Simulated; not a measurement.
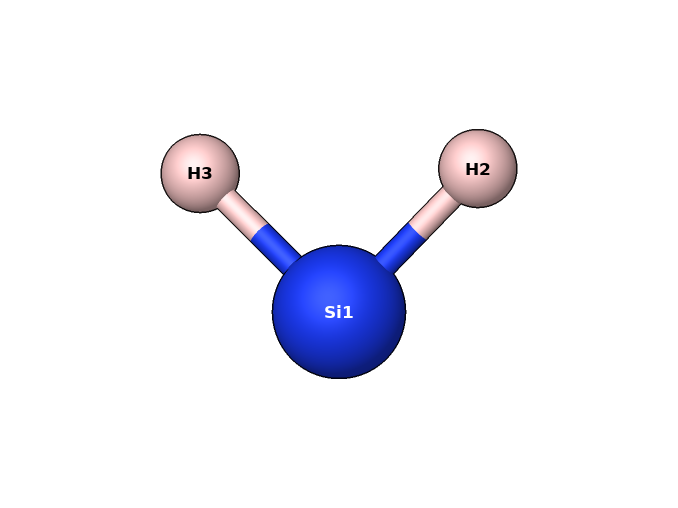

Numbered structure. The computed structure is the end point of a PBE0-D4/def2-TZVP optimisation.

### What is the geometry at Si1?

Si1 has 2 neighbours (H2 at 1.53, H3 at 1.53 Å); the arrangement is bent.

The PBE0-D4/def2-TZVP relaxation behind this (3 atoms in its input) took 1.1 s on 2 threads of Arm Neoverse V2. The host was shared with other jobs. The program was a development build.
